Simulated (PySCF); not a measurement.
```xyz
3
charge 0, multiplicity 1
H    -0.1488    1.8491    0.2198
O    -0.6514    1.0317    0.2329
H    -0.8301    0.8636    1.1605
```

Describe the molecule in this file.

Formula H2O. The point group is C2v. Coordination: 1 O bent.

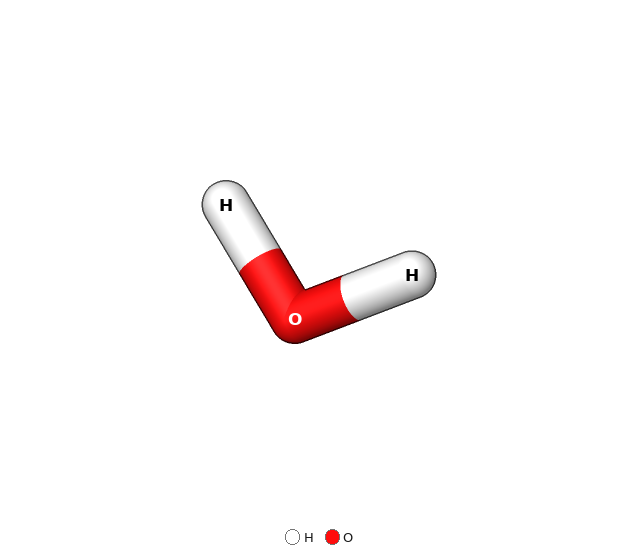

The picture comes from a calculation with PySCF.

Timing: the PBE0-D4/def2-TZVP vibrational analysis behind this (3 atoms in its input) took 8.9 s of wall time on 4 threads of Arm Neoverse N1. The host was shared with other jobs, which can slow a run.
